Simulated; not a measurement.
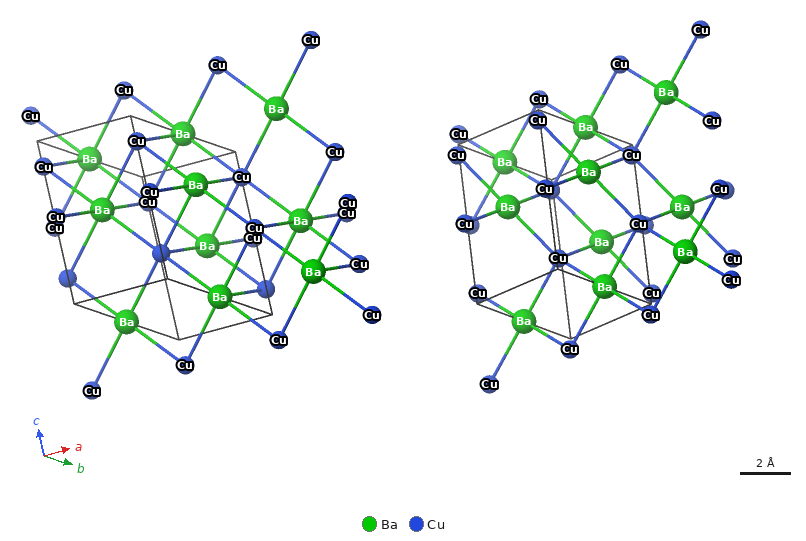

Two geometries of a crystal of BaCu (built on the tenorite_15 type) (coarse preliminary run), drawn at one scale. One is the start of a relaxation, the other its converged end. Style: ball-and-stick. Shown: the cell of the calculation, repeated 2 × 1 × 1 with one cell outlined, from a free direction.

These are results of DFT PBE, scalar-relativistic, plane waves, PAW, not measurements. (plane-wave cutoff 420 eV; k-point mesh 4 × 4 × 2; occupations gaussian; smearing width 0.1 eV; no spin polarisation; cell and atoms relaxed; force threshold 0.04 eV/Å; at most 70 steps)

### Which of the two is the end point?

The left one is the relaxed one. Case: tenorite type (C2/c, No. 15). The largest moves relative to the cell, 0.77 Å, are those of Cu atoms. Ba stays in place. The volume changes by +0.7 %, with a = b 4.421 → 4.680 Å (+5.9 %), c 7.817 → 8.149 Å (+4.2 %), α 97.7° → 105.8°, β 97.7° → 105.8°, γ 72.3° → 58.4°. Near-neighbour distances that change, for instance: Ba–Cu 4.243 → 3.309 Å, Ba–Cu 2.973 → 3.309 Å, Ba–Cu 2.989 → 3.303 Å. New bonds form: Ba–Cu (4.24 → 3.31 Å). Among the angles between lasting bonds that change: Ba–Cu–Ba 145.8° → 180.0°, Ba–Cu–Ba 108.8° → 92.7°, Ba–Cu–Ba 104.0° → 89.9°. The space group (tolerance 0.01 Å) goes from C2/c (No. 15) to Immm (No. 71). Over 7 accepted moves (9 points after the start) the energy falls by 263 meV per atom. The largest force component goes from 0.48 to 0.00032 eV/Å. The pressure goes from 2.89 to 0.03 GPa. At 2 points the geometry stayed and the basis and grid were re-selected for the new cell (energy shift of 4.2 meV per atom at most each time).

Limits of the set-up: the k-point mesh is coarse for a cell with partly filled bands.

The PBE cell relaxation behind this (4 atoms in its input) took 66 s on one thread of Arm Neoverse V1, with a peak memory of 0.42 GiB. Command: `dft run input.yaml --threads 1 --pin off --max-ram 2560MiB --backend cpu --events-out ev --progress --plain --runs-dir out`. The host was shared with other jobs. The program was a development build.
